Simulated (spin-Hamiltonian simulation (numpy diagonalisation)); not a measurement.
# Eu²⁺: resonance fields against angle

Each point is a computed resonance of Eu²⁺ at 34 GHz for one direction of the field in the zx plane; larger points absorb more strongly. Spin S = 7/2; g = 1.9945; D = 653 MHz; E = 65.3 MHz. Nuclei are left out.

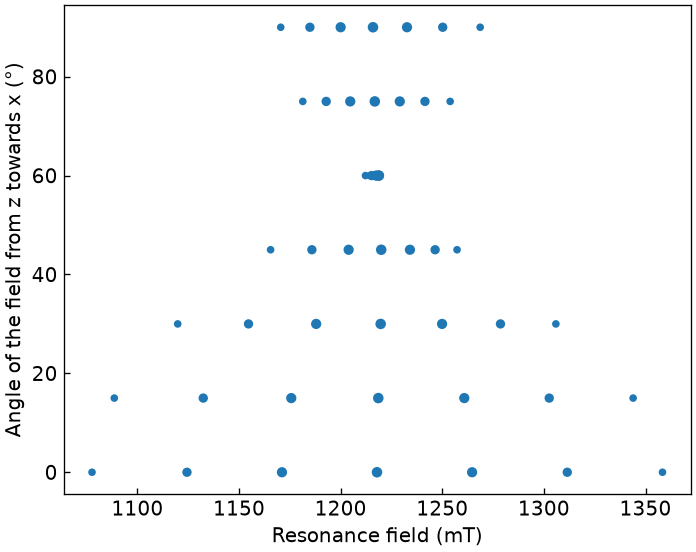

A spin of 7/2 has seven allowed transitions in a strong field. With the field along z the lines run from 1077.7 to 1358.3 mT.
